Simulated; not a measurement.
## Magnetic starts on CoTe2 in the CdI2 structure

Aim: find out whether CoTe2 in the CdI2 structure keeps magnetic moments.

Main program and level: unnamed code; LDA with U = 2.8 eV on Co d, ortho-atomic projectors; plane waves, U on orthogonalised atomic orbitals unless named otherwise, collinear spin, no spin–orbit coupling.

## (1) The structure

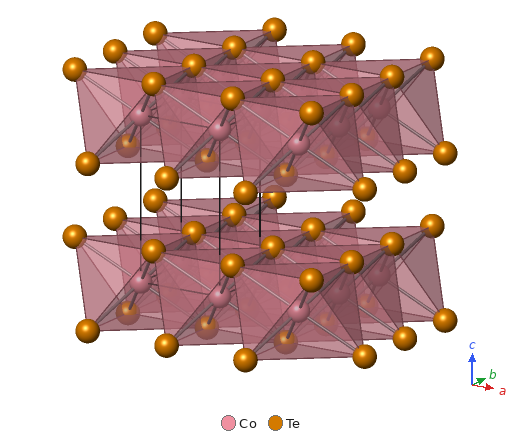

Start, viewed slightly off an axis; cobalt pink, tellurium orange. 2×2×1 cells are drawn. Some periodic images of atoms are drawn too.

This cell was built for the study (CdI2 prototype, lattice guessed from radii), not taken from an experiment; the compound need not form in this structure.

The cell was relaxed beforehand under PBEsol with U = 3.5 eV on Co d, ortho-atomic projectors, D3(BJ) dispersion, from parallel moments.

## (2) Probe run

One run in the crystal's own cell, under LDA with U = 2.8 eV on Co d, ortho-atomic projectors, shows which elements keep a moment. Transition or f elements with 0.3 μB or more enter the spin model; moments induced on other atoms do not.

Contents of input.yaml:

```yaml
crystal:
  lattice:
    - [3.697127789, 2.7695e-05, 0.0]
    - [-1.848587879, 3.201792739, 0.0]
    - [0.0, 0.0, 5.164203006]
  atoms:
    - { symbol: Co, position: [0.0, 0.0, 0.0], spin: 3.0 }
    - { symbol: Te, position: [0.333333333, 0.666666667, 0.249681375] }
    - { symbol: Te, position: [0.666666667, 0.333333333, 0.750318625] }
magnetization:
  spin_polarized: true
kpoints:
  mp_grid: { grid: [8, 8, 5] }
hamiltonian:
  xc: lda
  hubbard:
    sites: [{ species: Co, l: d, u_eff: 2.8 }]
    projectors: ortho-atomic
scf:
  occupations: { method: fermi_dirac, width: 0.05 }
output:
  eigenvalues: true
```

On the command line:

```bash
$ dft run input.yaml --threads 4 --pin off --max-ram 8192MiB --backend cpu --events-out ev --progress --plain --runs-dir out
```

Numbers of over 12 decimals in the logs are rounded to 6 here.

Output:

```text
Engine: dft, aarch64-unknown-linux-gnu
Pseudopotentials: kind: paw
Pseudopotential: Co, paw, valence charge 17, recommended cutoff 420 eV (normal), Co.paw
Pseudopotential: Te, paw, valence charge 16, recommended cutoff 420 eV (normal), Te.paw
Functional definition: SPW92
  exchange = slater_x
  correlation = pw_c
Crystal: 3 atoms, lattice volume = 61.131 Å³
Basis set: ecut = 420 eV, 1241 PW (Γ)
Bands: 32, of which v1, the nominal top of the filled ones, is band 25 counted from 1 (24 counted from 0)
Symmetry: 12 space group operations
Space group: P-3m1 (ITA 164), of the structure as read, at distance tolerance 3.9e-5 Å
Magnetic group: BNS 164.85 (UNI 1315), of the structure as read, at distance tolerance 3.9e-5 Å
k-points: 40 of 320
Non-local potential: Co, projectors of the file, l = 0: 3, l = 1: 2, l = 2: 3, l = 3: 1
Non-local potential: Te, projectors of the file, l = 0: 2, l = 1: 2, l = 2: 2, l = 3: 2
PAW form: soft (Blöchl's): semilocal exchange-correlation on the pseudo side does not see the compensation charge
PAW frozen core: Co, regenerated for the run's functional, and the local potential with it (the file was generated under x = pbe(κ = 0.804, μ = 0.219515), c = pbe(β = 0.066725))
PAW frozen core: Te, regenerated for the run's functional, and the local potential with it (the file was generated under x = pbe(κ = 0.804, μ = 0.219515), c = pbe(β = 0.066725))
PAW one-centre angular grid: Co, 590 points (default); XC on 64 Gauss nodes
PAW one-centre angular grid: Te, 590 points (default); XC on 64 Gauss nodes
Initial density: superposition of atomic densities (chi_scale 0.1, normalization cell)
Starting moments: Σ|m| = 3 μB on 1 of 3 sites
Initial wavefunctions: pseudopotential atomic-orbital guess
Functional: x = slater, c = lda
SCF iter   1: F=—  HF=-18716.901573 eV  |F-HF|=—  |Δ(HF+E_count)|=         —  Δρ=2.11e-1 (↑3.80e-2 ↓2.11e-1)  dr2=2.47e1  dr2_m=8.14e0  M=0.483 μB ∫|m|=0.896 μB  β_m=0.30  ethr=3.10e-3  ⟨swp⟩=6.8  Hψ=10904  notcnv=0  defer=11
preconditioner: auto → Kerker (q_TF=auto, 2.630 Å⁻¹)  [metal: Δε(μ)=0.018 eV  Ē_g=10.976 eV  σ=0.050 eV  W_gap=0.09  n_scr=22 (ndim 8)  ℏωp=21.8 eV  f_vac=0.000  D(μ)=1.31/eV (n_scr^D=8)]
spin=Collinear: Kerker preconditioning applied to the charge; magnetization (m = ρ↑ − ρ↓) channel mixes plain (no charge-response kernel on spin).
SCF iter   2: F=—  HF=-18715.963796 eV  |F-HF|=—  |Δ(HF+E_count)|=   9.38e-1  Δρ=9.46e-2 (↑9.46e-2 ↓3.17e-2)  dr2=2.32e0  dr2_m=1.65e0  M=0.923 μB ∫|m|=1.492 μB  β_m=0.30  ethr=3.10e-3  ⟨swp⟩=3.1  Hψ=6055  notcnv=0  defer=152
[...]
SCF 1 converged in 21 iterations: F = -18716.136275 eV  dr2 = 1.90e-10
[...]
Symmetry: 1 space group operations
k-points: 162 of 320 (time reversal used)
[...]
spin=Collinear: Kerker preconditioning applied to the charge; magnetization (m = ρ↑ − ρ↓) channel mixes plain (no charge-response kernel on spin).
[...]
an SCF from ferromagnetic starting moments (3.00, 0.00, 0.00 Bohr magnetons, atom by atom) was given up at its iteration 8, 0.76 meV above the state that the run had reached, since its moments had collapsed: that state stands; the SCF set out from the atoms and, under a Hubbard term, can stand on another filling of the shells than the run's state, so that by this SCF it is not known whether that order lies lower
WARN: the starting moments were not kept: the SCF closed with an absolute magnetisation of 3.1e-6 μB, where they sum to 3 μB in size (1 site). That is at most 0.1 of that sum. Measured as dr2_m measures the in/out step, that magnetisation stands 6.0e-12 eV from none, at or under the dr2_threshold of 1.0e-7 eV: it is no larger than a step whose dr2_m would equal this threshold. The system may hold no moment; this SCF  [...]
SCF converged after 21 iterations
Magnetization: -0.0000 μB (24.5000 up, 24.5000 down)
Absolute magnetization: 0.0000 μB (∫|ρ↑−ρ↓|, with the PAW one-centre terms)
Spin contamination: 0.0000 ħ² per cell (⟨S²⟩ above its minimum at these occupations)
Per-site moments (μB) at R_I (Å): [(9.104885809613688e-7, 1.028674), (-2.343666824080939e-7, 1.028674), (-2.343666824698172e-7, 1.028674)]
Free energy (F): -18716.136275 eV
Harris-Foulkes:  -18716.136275 eV  (|F-HF|=8.73e-11)
Internal energy: -18716.125771 eV  (E = F + TS)
E sigma→0 (E₀):  -18716.131023 eV
Entropy (-TS):   -0.010503 eV (-3.501 meV/atom)
Fermi energy:    13.670630 eV
--- Per-component energies (eV) ---
  E_band       = -690.953201
  E_kinetic    = 827.074236
  E_local      = -5947.711332  (includes V_loc(G=0)·N_el)
  E_nonlocal   = -142.424544
  E_hartree    = 3132.072805
  E_xc         = -408.440559
  E_vxc        = -418.481091  (∫ρ·V_xc dr)
  E_hubbard    = 1.761203  (on-site DFT+U / exact-exchange correction)
  E_vhub       = -7.975530  (the Hubbard potential's part of the band-sum identity)
  E_paw        = -10479.025244  (= ΣΔE_a)
  E_vpaw       = -1265.580454  (= ΣTr[D̂ρ^β])
  E_aug_tail   = -0.000341  (compensation charges beyond the density's cutoff)
  E_ewald      = -5701.207567
  E_core_change = 1.775573  (= ΣΔE_core)
  E_smearing   = -0.010503  (= −TS)
  E_closure    = 0.000000  (closes the sum)
  Σ components = -18716.136275   (vs F -18716.136275, Δ=0.00e0)
--- Band table (eV; the first three rows and the last of 80) ---
  k-point 0 ↑: bands = [... 21 lower, 12.2802, 14.6537, 14.6537, 15.7327, 15.7327, 16.6969, 17.8532, 20.8495, ... 3 higher]
  k-point 1 ↑: bands = [... 21 lower, 12.2732, 14.3760, 14.3760, 15.7415, 16.0808, 16.0808, 18.0860, 20.6090, ... 3 higher]
  k-point 2 ↑: bands = [... 21 lower, 12.1601, 14.0524, 14.0524, 14.0572, 16.5554, 16.5554, 18.7636, 20.0862, ... 3 higher]
  k-point 39 ↓: bands = [... 21 lower, 11.7357, 11.9032, 12.2319, 12.4381, 16.0385, 16.6408, 20.4810, 21.4779, ... 3 higher]
Occupation matrices written to <dir>
```

Run time: 15 s. Hardware: 4 threads of Arm Neoverse V2, shared host; peak memory 0.76 GiB; 53 s of CPU time.

No atom keeps a moment above 0.05 μB.

The run ends non-magnetic; no element reaches 0.3 μB.

## (3) Parallel start

The parallel start is run again with a narrower occupation width, which is kinder to small moments.

Edit input.yaml of step 2 so:

```diff
@@ -19,3 +19,3 @@
 scf:
-  occupations: { method: fermi_dirac, width: 0.05 }
+  occupations: { method: fermi_dirac, width: 0.04 }
 output:
```

Output:

```text
[...]
Crystal: 3 atoms, lattice volume = 61.131 Å³
Basis set: ecut = 420 eV, 1241 PW (Γ)
Bands: 32, of which v1, the nominal top of the filled ones, is band 25 counted from 1 (24 counted from 0)
[... 1 set-up line left out ...]
[...]
k-points: 40 of 320
[...]
Starting moments: Σ|m| = 3 μB on 1 of 3 sites
[...]
SCF iter   1: F=—  HF=-18716.899630 eV  |F-HF|=—  |Δ(HF+E_count)|=         —  Δρ=2.11e-1 (↑3.81e-2 ↓2.11e-1)  dr2=2.47e1  dr2_m=8.16e0  M=0.477 μB ∫|m|=0.899 μB  β_m=0.30  ethr=3.10e-3  ⟨swp⟩=7.0  Hψ=10992  notcnv=0  defer=5
[...]
SCF iter  21: F=-18716.134333 eV  HF=-18716.134333 eV  |F-HF|=1.13e-10  |Δ(HF+E_count)|=  6.91e-11  Δρ=3.03e-7 (↑3.03e-7 ↓2.72e-7)  dr2=2.44e-10  dr2_m=9.21e-12  M=-0.000 μB ∫|m|=0.000 μB  ethr=4.72e-12  ⟨swp⟩=1.1  Hψ=6160  notcnv=0
SCF 1 converged in 21 iterations: F = -18716.134333 eV  dr2 = 2.44e-10
[...]
[... 1 set-up line left out ...]
k-points: 162 of 320 (time reversal used)
[...]
SCF converged after 21 iterations
Magnetization: -0.0000 μB (24.5000 up, 24.5000 down)
Absolute magnetization: 0.0000 μB (∫|ρ↑−ρ↓|, with the PAW one-centre terms)
[...]
Per-site moments (μB) at R_I (Å): [(9.260299138261311e-7, 1.028674), (-2.900206654944777e-7, 1.028674), (-2.900206654286037e-7, 1.028674)]
Free energy (F): -18716.134333 eV
[...]
Internal energy: -18716.127202 eV  (E = F + TS)
E sigma→0 (E₀):  -18716.130767 eV
Entropy (-TS):   -0.007130 eV (-2.377 meV/atom)
Fermi energy:    13.668580 eV
[...]
--- Band table (eV; the first three rows and the last of 80) ---
  k-point 0 ↑: bands = [... 21 lower, 12.2798, 14.6538, 14.6538, 15.7329, 15.7329, 16.6969, 17.8531, 20.8494, ... 3 higher]
  k-point 1 ↑: bands = [... 21 lower, 12.2729, 14.3760, 14.3760, 15.7414, 16.0810, 16.0810, 18.0861, 20.6092, ... 3 higher]
  k-point 2 ↑: bands = [... 21 lower, 12.1600, 14.0524, 14.0524, 14.0569, 16.5557, 16.5557, 18.7637, 20.0864, ... 3 higher]
  k-point 39 ↓: bands = [... 21 lower, 11.7360, 11.9032, 12.2318, 12.4381, 16.0386, 16.6409, 20.4809, 21.4779, ... 3 higher]
Occupation matrices written to <dir>
```

It took 17 s on 4 threads; peak memory 0.76 GiB.

No atom keeps a moment above 0.05 μB.

The run ends non-magnetic.

## (4) Compensated q=(0,0,1/2) +− start

Some crystals lose a parallel moment but keep an opposed one, so this pattern is tried.

input.yaml, the sections that differ from step 3:

```yaml
crystal:
  lattice:
    - [3.697127789, 2.7695e-05, 0.0]
    - [-1.848587879, 3.201792739, 0.0]
    - [0.0, 0.0, 10.328406012]
  atoms:
    - { symbol: Co, position: [0.0, 0.0, 0.0], spin: 3.0 }
    - { symbol: Co, position: [0.0, 0.0, 0.5], spin: -3.0 }
    - { symbol: Te, position: [0.333333333, 0.666666667, 0.1248406875] }
    - { symbol: Te, position: [0.333333333, 0.666666667, 0.6248406875] }
    - { symbol: Te, position: [0.666666667, 0.333333333, 0.3751593125] }
    - { symbol: Te, position: [0.666666667, 0.333333333, 0.8751593125] }
kpoints:
  mp_grid: { grid: [8, 8, 3] }
output:
  eigenvalues: true
  write_density: true
  write_potential: true
  elf: true
  volumetric_format: npy
# magnetization, hamiltonian, scf: as in step 3
```

Output:

```text
[...]
Crystal: 6 atoms, lattice volume = 122.262 Å³
Basis set: ecut = 420 eV, 2423 PW (Γ)
Bands: 63, of which v1, the nominal top of the filled ones, is band 49 counted from 1 (48 counted from 0)
[... 1 set-up line left out ...]
[...]
k-points: 25 of 192
[...]
Starting moments: Σ|m| = 6 μB on 2 of 6 sites
[...]
k-point 1 ↑: bands = [... 45 lower, 14.1325, 14.4413, 14.4413, 14.5720, 15.9961, 15.9961, 16.0049, 16.4290, ... 10 higher]
  k-point 2 ↑: bands = [... 45 lower, 13.3794, 13.9178, 13.9613, 14.4531, 15.0573, 15.4587, 16.0627, 16.2300, ... 10 higher]
  k-point 24 ↓: bands = [... 45 lower, 11.8917, 12.2639, 12.3635, 12.5719, 12.8906, 14.6278, 15.1305, 15.5822, ... 10 higher]
Occupation matrices written to <dir>
[key lines of the parts left out:]
SCF converged after 19 iterations
Magnetization: 0.0000 μB (49.0000 up, 49.0000 down)
Free energy (F): -37432.261283 eV
Fermi energy:    13.651377 eV
```

The job ended after 47 s (4 threads; peak memory 1.4 GiB).

No atom keeps a moment above 0.05 μB.

The run ends non-magnetic.

## (5) Compensated q=(0,1/2,0) +− start

Some crystals lose a parallel moment but keep an opposed one, so this pattern is tried.

This run holds the same structure in another cell (b 3.697 → 7.394 Å, c 10.328 → 5.164 Å).

input.yaml, the sections that differ from step 4:

```yaml
crystal:
  lattice:
    - [3.697127789, 2.7695e-05, 0.0]
    - [-3.697175758, 6.403585478, 0.0]
    - [0.0, 0.0, 5.164203006]
  atoms:
    - { symbol: Co, position: [0.0, 0.0, 0.0], spin: 3.0 }
    - { symbol: Co, position: [0.0, 0.5, 0.0], spin: -3.0 }
    - { symbol: Te, position: [0.333333333, 0.3333333335, 0.249681375] }
    - { symbol: Te, position: [0.333333333, 0.8333333335, 0.249681375] }
    - { symbol: Te, position: [0.666666667, 0.1666666665, 0.750318625] }
    - { symbol: Te, position: [0.666666667, 0.6666666665, 0.750318625] }
kpoints:
  mp_grid: { grid: [8, 4, 5] }
output:
  eigenvalues: true
# magnetization, hamiltonian, scf: as in step 4
```

Output:

```text
[...]
Crystal: 6 atoms, lattice volume = 122.262 Å³
Basis set: ecut = 420 eV, 2429 PW (Γ)
Bands: 63, of which v1, the nominal top of the filled ones, is band 49 counted from 1 (48 counted from 0)
Symmetry: 4 space group operations
[...]
k-points: 53 of 160
[...]
Starting moments: Σ|m| = 6 μB on 2 of 6 sites
[...]
k-point 1 ↑: bands = [... 45 lower, 12.2729, 12.8046, 14.3760, 14.3760, 15.2529, 15.7414, 16.0810, 16.0810, ... 10 higher]
  k-point 2 ↑: bands = [... 45 lower, 12.1600, 13.4775, 14.0524, 14.0524, 14.0569, 15.1897, 16.1190, 16.5557, ... 10 higher]
  k-point 52 ↓: bands = [... 45 lower, 12.0462, 12.2375, 12.2375, 12.6006, 12.6006, 15.5954, 15.5954, 16.6699, ... 10 higher]
Occupation matrices written to <dir>
[key lines of the parts left out:]
SCF converged after 22 iterations
Magnetization: 0.0000 μB (49.0000 up, 49.0000 down)
Free energy (F): -37432.268665 eV
Fermi energy:    13.668587 eV
```

It took 63 s on 4 threads; peak memory 1.2 GiB.

No atom keeps a moment above 0.05 μB.

The run ends non-magnetic.

## (6) What came out

* start “parallel +”: non-magnetic
* start “compensated q=(0,0,1/2) +−”: non-magnetic
* start “compensated q=(0,1/2,0) +−”: non-magnetic

In words: CoTe2 in the CdI2 structure keeps no moment at this level from any start that finished. The cell was built from a prototype and relaxed; a distortion that needs a larger cell, or another structure that the compound may prefer, is not captured.

[Logs and program files are shortened in this print: banners, set-up blocks, solver, clock and traceback lines can be left out without a mark of their own.]

[Logs are printed without paths, hosts, clocks, repeated set-up lines and the standing remarks that a program may print on its own settings, such as how far it seeks lower states.]

[Hosts, paths, dates, database ids (printed as entryN), source tags and the programs' standing remarks are cut or masked in the printed files.]

[Where a cell is said to come from a database of computed structures, the database is the Materials Project.]
